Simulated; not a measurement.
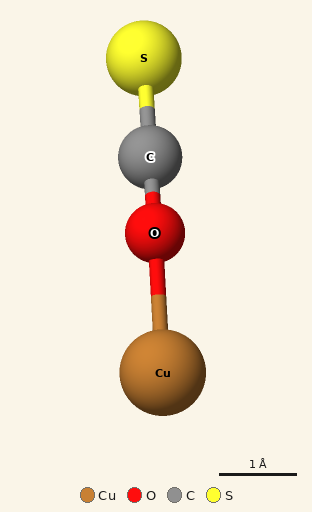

This is the input geometry for a relaxation of CuCSO (charge +1). Style: ball-and-stick. Shown from a free direction.

All numbers below come from RKS PBE0-D4/def2-TZVP.

The input:
```yaml
crystal:
  periodic: [false, false, false]
  atoms:
    - {symbol: Cu, position_ang: [-0.140778, -0.080609, -2.379691]}
    - {symbol: O, position_ang: [-0.232932, -0.128168, -0.481809]}
    - {symbol: C, position_ang: [0.029398, 0.016954, 0.678985]}
    - {symbol: S, position_ang: [0.344212, 0.191823, 2.182515]}
basis:
  gaussian: {orbitals: def2-TZVP}
total_charge: 1
hamiltonian: {xc: pbe0, dispersion: d4}
relax: {f_tol: 0.005, max_steps: 200}
```

Launched with:
```bash
dft run in.yaml --threads 4 --pin off --events-out ev --progress --plain --max-ram 9574MiB
```

> What does the optimiser find from here?

The largest move after the best rigid fit is that of O2, 0.034 Å. Largest moves by element: O 0.034 Å, S 0.028 Å, Cu 0.020 Å, C 0.009 Å. Near-neighbour distances that change, for instance: Cu1–O2 1.901 → 1.932 Å, C3–S4 1.546 → 1.524 Å, O2–C3 1.199 → 1.179 Å. Bond angles that change, for instance: Cu1–O2–C3 162.4° → 160.3°. After 6 geometry steps the energy has fallen by 0.87 kcal/mol. The largest force component goes from 2 to 0.0035 eV/Å.

History of the run:

```tsv
step	E − E(0), kcal/mol	largest force component, eV/Å
0	0.00	1.9971
1	-0.75	0.5454
2	-0.85	0.0901
3	-0.86	0.0158
4	-0.87	0.0084
5	-0.87	0.0008
6	-0.87	0.0035
```

Final geometry:

```xyz
4

Cu   -0.1235   -0.0712   -2.3822
O    -0.2525   -0.1389   -0.4557
C     0.0214    0.0128    0.6813
S     0.3545    0.1973    2.1566
```

The PBE0-D4/def2-TZVP relaxation behind this (4 atoms in its input) took 7.5 s on 4 threads of Intel Xeon 6975P-C. The host was shared, and the program was a development build.
